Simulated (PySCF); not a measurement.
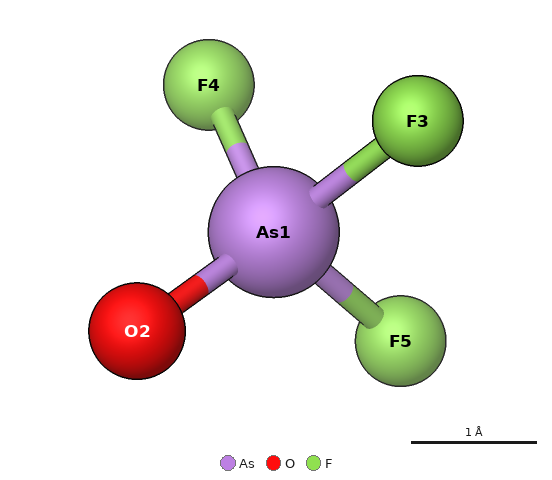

Orthographic view with a scale bar. The computed structure is the end point of a PBE0/def2-TZVP optimisation.

Write Cartesian coordinates in Å in the frame of the picture: x to the right, y up, z towards the viewer, origin at the mean of the atomic positions.

```xyz
5
AsOF3
As  -0.11  -0.08   0.08
O   -1.20  -0.87   0.92
F    1.04   0.81   0.92
F   -0.63   1.10  -1.00
F    0.90  -0.95  -0.93
```

Time and hardware: the run behind this (5 atoms in its input) needed 86 s (wall time) on 8 threads (processor not recorded).
